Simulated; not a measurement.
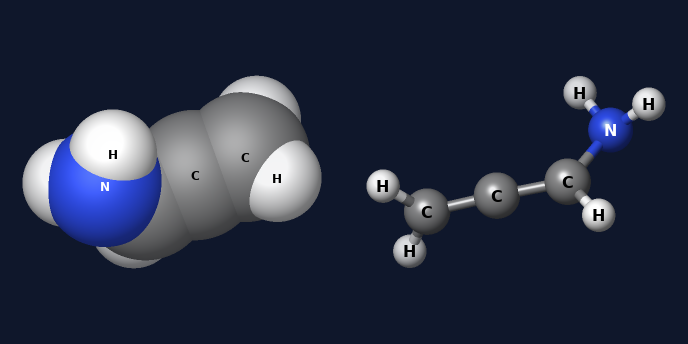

The picture comes from a calculation with the program.

The same structure drawn twice, from different directions.

Q: Count the atoms of each element.

A: C₃H₅N, 9 atoms: 3 carbon, 5 hydrogen and 1 nitrogen.

Q: Count the bonded pairs by element.

A: 3 C–H, 2 C–C, 2 N–H, 1 C–N. Sticks follow a distance rule.

Cost: the PBE0-D4/def2-TZVP run behind this (9 atoms in its input) took 33 s of wall time on 2 threads of Arm Neoverse V2. The host was shared with other jobs. The program was a development build.
